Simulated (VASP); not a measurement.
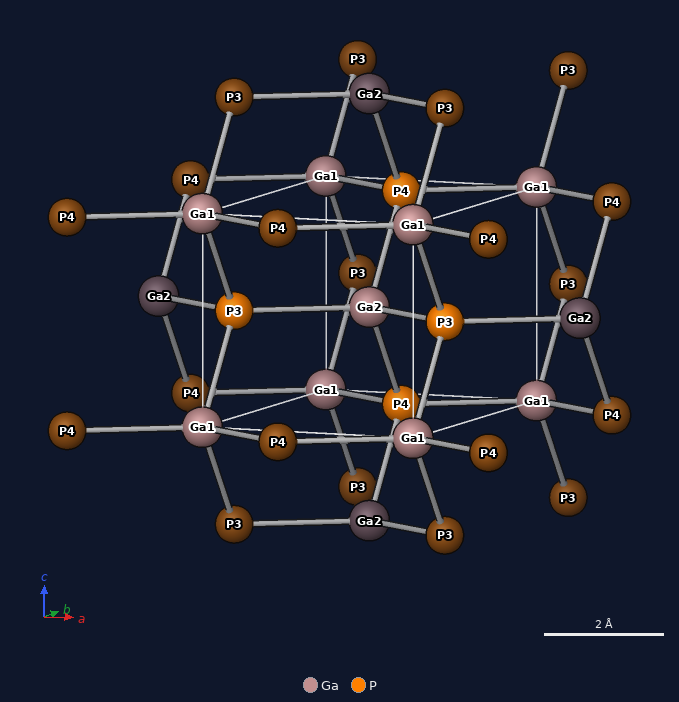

The structure as given in the input (ball-and-stick view of the cell of the calculation, seen slightly off an axis; neighbours outside the cell are drawn fainter; atoms are numbered from 1 in the order of the input). An atom can appear more than once, as a periodic image. Near neighbours in the periodic cell (some may lie outside the picture): Ga has 4 P at 2.31 to 2.34 Å; P has 4 Ga at 2.31 to 2.34 Å.

## Run report: GaP, potential calculation (part 1 of 2)

- system: GaP (Imm2, 4 atoms in the cell)
- method: Kohn-Sham DFT of a periodic cell, LDA, VASP PAW LDA potentials, recommended, no spin polarisation (VASP 6.6.1)

The structure was built on a prototype by a generator; it need not be a known phase.

INCAR
```
SYSTEM = GaP
ALGO     = Fast           ! electronic algorithm
EDIFF    = 1E-6           ! SCF threshold, eV
ENCUT    = 220            ! plane-wave cutoff, eV
ISIF     = 2              ! what is computed and relaxed
ISMEAR   = 0              ! smearing method
LASPH    = .True.         ! aspherical terms in the spheres
LCHARG   = .True.         ! write CHGCAR
LREAL    = .False.        ! projectors in reciprocal space
LVHAR    = .True.       
LWAVE    = .False.        ! write WAVECAR
NELM     = 100            ! most SCF steps
PREC     = Accurate       ! precision mode
SIGMA    = 0.02           ! smearing width, eV
```

KPOINTS
```
k-points
0
Gamma
  3 2 3
  0 0 0
```

POSCAR
```
GaP                                     
1.0
    3.8624266839      0.0000000000      0.0000000000
    0.0000000000      5.4622962000      0.0000000000
    0.0000000000      0.0000000000      3.6462112721
  Ga              P             
     2     2
Direct
     0.0000000000000000    0.9956226435084095    1.0000000000000000
     0.5000000000000000    0.4956226435084093    0.5000000000000000
     0.0000000000000000    0.2543773564915907    0.5000000000000000
     0.5000000000000000    0.7543773564915905    0.0000000000000000
```

Machine: 1 thread of AMD EPYC (Zen 3), 360 GiB of memory available, shared host.

Command:
```bash
cat potpaw_LDA.64/Ga_d/POTCAR potpaw_LDA.64/P/POTCAR > POTCAR
mpirun -np 1 vasp_std > vasp.out
```

OSZICAR
```
N       E                     dE             d eps       ncg     rms          rms(c)
DAV:   1     0.156418734190E+03    0.15642E+03   -0.12007E+04   366   0.139E+03
DAV:   2    -0.777591496643E+01   -0.16419E+03   -0.15926E+03   388   0.309E+02
DAV:   3    -0.206356129182E+02   -0.12860E+02   -0.12656E+02   424   0.824E+01
DAV:   4    -0.209184250872E+02   -0.28281E+00   -0.28259E+00   430   0.124E+01
DAV:   5    -0.209278911572E+02   -0.94661E-02   -0.94634E-02   440   0.159E+00    0.810E+00
RMM:   6    -0.202262207684E+02    0.70167E+00   -0.13592E+00   457   0.846E+00    0.490E+00
RMM:   7    -0.201261619867E+02    0.10006E+00   -0.83791E-01   464   0.425E+00    0.178E+00
RMM:   8    -0.201111165531E+02    0.15045E-01   -0.86227E-02   466   0.247E+00    0.291E-01
RMM:   9    -0.201115317292E+02   -0.41518E-03   -0.15112E-02   513   0.917E-01    0.115E-01
RMM:  10    -0.201118065133E+02   -0.27478E-03   -0.35513E-03   535   0.413E-01    0.623E-02
RMM:  11    -0.201118823561E+02   -0.75843E-04   -0.90041E-04   520   0.239E-01    0.367E-02
RMM:  12    -0.201118827817E+02   -0.42564E-06   -0.25061E-04   507   0.109E-01    0.644E-03
RMM:  13    -0.201118902514E+02   -0.74697E-05   -0.75877E-05   547   0.507E-02    0.702E-03
RMM:  14    -0.201118908749E+02   -0.62348E-06   -0.20058E-05   431   0.272E-02    0.364E-03
RMM:  15    -0.201118914895E+02   -0.61463E-06   -0.63346E-06   292   0.114E-02
   1 F= -.20111891E+02 E0= -.20111891E+02  d E =-.404667E-12
```

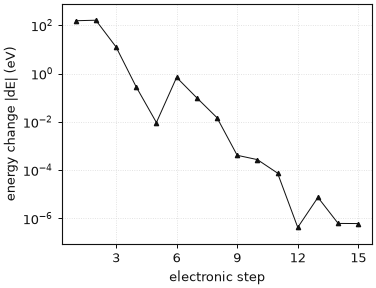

Convergence of the self-consistent field: energy change |dE| against the electronic step. It takes 15 electronic steps. The density is held fixed in the first few steps, and dE rises again when its update begins.

Parts of OUTCAR
```
SYSTEM = GaP
   EDIFF = 1E-6
   ENCUT = 220
   ISIF = 2
   ISMEAR = 0
   LASPH = .True.
   LREAL = .False.
   NELM = 100
   PREC = Accurate

 ion  position               nearest neighbor table
   1  0.000  0.996  0.000-   3 2.31   3 2.31   4 2.34   4 2.34
   2  0.500  0.496  0.500-   4 2.31   4 2.31   3 2.34   3 2.34
   3  0.000  0.254  0.500-   1 2.31   1 2.31   2 2.34   2 2.34
   4  0.500  0.754  0.000-   2 2.31   2 2.31   1 2.34   1 2.34

  LATTYP: Found a simple orthorhombic cell.
 ALAT       =     3.6462112721
 B/A-ratio  =     1.0592986516
 C/A-ratio  =     1.4980745197

  Lattice vectors:

 A1 = (   0.0000000000,   0.0000000000,   3.6462112721)
 A2 = (   3.8624266839,   0.0000000000,   0.0000000000)
 A3 = (   0.0000000000,   5.4622962000,   0.0000000000)

Analysis of symmetry for initial positions (statically):
=====================================================================
 Subroutine PRICEL returns following result:

  LATTYP: Found a body centered orthorhombic cell.
 ALAT       =     3.6462112721
 B/A-ratio  =     1.0592986516
 C/A-ratio  =     1.4980745197

  Lattice vectors:

 A1 = (  -1.9312133419,  -2.7311481000,  -1.8231056360)
 A2 = (   1.9312133419,  -2.7311481000,   1.8231056360)
 A3 = (  -1.9312133419,   2.7311481000,   1.8231056360)

   2 primitive cells build up your supercell.

 Routine SETGRP: Setting up the symmetry group for a
 simple orthorhombic supercell.

 Subroutine GETGRP returns: Found  4 space group operations
 (whereof  4 operations were pure point group operations)
 out of a pool of  8 trial point group operations.

The static configuration has the point symmetry C_2v.

Analysis of symmetry for dynamics (positions and initial velocities):
=====================================================================
 Subroutine PRICEL returns following result:

  LATTYP: Found a body centered orthorhombic cell.
 ALAT       =     3.6462112721
 B/A-ratio  =     1.0592986516
 C/A-ratio  =     1.4980745197

  Lattice vectors:

 A1 = (  -1.9312133419,  -2.7311481000,  -1.8231056360)
 A2 = (   1.9312133419,  -2.7311481000,   1.8231056360)
 A3 = (  -1.9312133419,   2.7311481000,   1.8231056360)

   2 primitive cells build up your supercell.

 Routine SETGRP: Setting up the symmetry group for a
 simple orthorhombic supercell.

 Subroutine GETGRP returns: Found  4 space group operations
 (whereof  4 operations were pure point group operations)
 out of a pool of  8 trial point group operations.

The dynamic configuration has the point symmetry C_2v.

 Subroutine INISYM returns: Found  4 space group operations
 (whereof  4 operations are pure point group operations),
 and found     2 'primitive' translations

----------------------------------------------------------------------------------------

                                     Primitive cell

  volume of cell :      38.4634

  direct lattice vectors                    reciprocal lattice vectors
    -1.931213342 -2.731148100 -1.823105636    -0.258904591 -0.183073192  0.000000000
     1.931213342 -2.731148100  1.823105636     0.000000000 -0.183073192  0.274257284
    -1.931213342  2.731148100  1.823105636    -0.258904591  0.000000000  0.274257284

  length of vectors
     3.809523471  3.809523471  3.809523471     0.317092070  0.329746647  0.377158647

  position of ions in fractional coordinates (direct lattice)
     0.004377356  0.004377356  0.000000000
     0.745622644  0.245622644  0.500000000

  ion indices of the primitive-cell ions
   primitive index   ion index
                 1           1
                 2           4

----------------------------------------------------------------------------------------

 KPOINTS: k-points

Automatic generation of k-mesh.
 Grid dimensions read from file:
 generate k-points for:    3    2    3

 Generating k-lattice:

  Cartesian coordinates                     Fractional coordinates (reciprocal lattice)
     0.086301530  0.000000000  0.000000000     0.333333333  0.000000000  0.000000000
     0.000000000  0.091536596  0.000000000     0.000000000  0.500000000  0.000000000
     0.000000000  0.000000000  0.091419095     0.000000000  0.000000000  0.333333333

  Length of vectors
     0.086301530  0.091536596  0.091419095

  Shift w.r.t. Gamma in fractional coordinates (k-lattice)
     0.000000000  0.000000000  0.000000000

 Subroutine IBZKPT returns following result:
 ===========================================

 Found      8 irreducible k-points:

 Following reciprocal coordinates:
            Coordinates               Weight
  0.000000  0.000000  0.000000      1.000000
  0.333333  0.000000  0.000000      2.000000
  0.000000  0.500000  0.000000      1.000000
  0.333333  0.500000  0.000000      2.000000
  0.000000  0.000000  0.333333      2.000000
  0.333333  0.000000  0.333333      4.000000
  0.000000  0.500000  0.333333      2.000000
  0.333333  0.500000  0.333333      4.000000
   k-points           NKPTS =      8   k-points in BZ     NKDIM =      8   number of bands    NBANDS=     22
   number of dos      NEDOS =    301   number of ions     NIONS =      4
   total plane-waves  NPLWV =  10080
   dimension x,y,z NGX =    20 NGY =   28 NGZ =   18
   dimension x,y,z NGXF=    40 NGYF=   56 NGZF=   36
   ions per type =               2   2
   NGX,Y,Z   is equivalent  to a cutoff of   8.61,  8.52,  8.21 a.u.
   NGXF,Y,Z  is equivalent  to a cutoff of  17.22, 17.04, 16.41 a.u.
 SYSTEM =  GaP
   PREC   = accura    normal or accurate (medium, high low for compatibility)
   ISTART =      0    job   : 0-new  1-cont  2-samecut
   ICHARG =      2    charge: 1-file 2-atom 10-const
   ISPIN  =      1    spin polarized calculation?
   LNONCOLLINEAR =      F non collinear calculations
   LSORBIT =      F    spin-orbit coupling
   LASPH  =      T    aspherical Exc in radial PAW
   ENCUT  =  220.0 eV  16.17 Ry    4.02 a.u.   4.67  6.61  4.41*2*pi/ulx,y,z
   NELM   =    100;   NELMIN=  2; NELMDL= -5     # of ELM steps
   EDIFF  = 0.1E-05   stopping-criterion for ELM
   LREAL  =      F    real-space projection
   EDIFFG = 0.1E-04   stopping-criterion for IOM
   NSW    =      0    number of steps for IOM
   IBRION =     -1    ionic relax: 0-MD 1-quasi-New 2-CG
   NFREE  =      0    steps in history (QN), initial steepest desc. (CG)
   ISIF   =      2    stress and relaxation
   ISYM   =      2    0-nonsym 1-usesym 2-fastsym
   POTIM  = 0.5000    time-step for ionic-motion
   TEBEG  =    0.0;   TEEND  =   0.0 temperature during run
   PSTRESS=    0.0 pullay stress
   NELECT =      36.0000    total number of electrons
   NUPDOWN=      -1.0000    fix difference up-down
   EMIN   =  10.00;   EMAX   =-10.00  energy-range for DOS
   EFERMI =   0.00;   METHOD = LEGACY
   ISMEAR =     0;   SIGMA  =   0.02  broadening in eV -4-tet -1-fermi 0-gaus
   EFERMI_NEDOS =   21; number of points for ismear=-14 and -15
   IALGO  =     68    algorithm
   IMIX   =      4    mixing-type and parameters
     AMIX     =   0.40;   BMIX     =  1.00
     AMIX_MAG =   1.60;   BMIX_MAG =  1.00
  volume/ion in A,a.u.               =      19.23       129.78
  Fermi-wavevector in a.u.,A,eV,Ry     =   1.271013  2.401866 21.979848  1.615473
  Thomas-Fermi vector in A             =   2.403969
   LORBIT       =      0    0 simple, 1 ext, 2 COOP (PROOUT), +10 PAW based schemes
   GGA     = CA    functional components
   LHFCALC =     F    Hartree Fock is set to
   AEXX    =    0.0000 exact exchange contribution
   IVDW    =     0    specifies the selected vdW correction
   LEPSILON=     F    determine dielectric tensor
   LRPA    =     F    only Hartree local field effects (RPA)
 non-spin polarized calculation
 RMM-DIIS sequential band-by-band and
 Gauss-broadening in eV      SIGMA  =   0.02
  energy-cutoff  :      220.00
```

Cost: the VASP run behind this (4 atoms in its input) needed 14 s on one MPI rank of AMD EPYC 7R43 (Zen 3). The machine was shared with other jobs, which can slow a run.
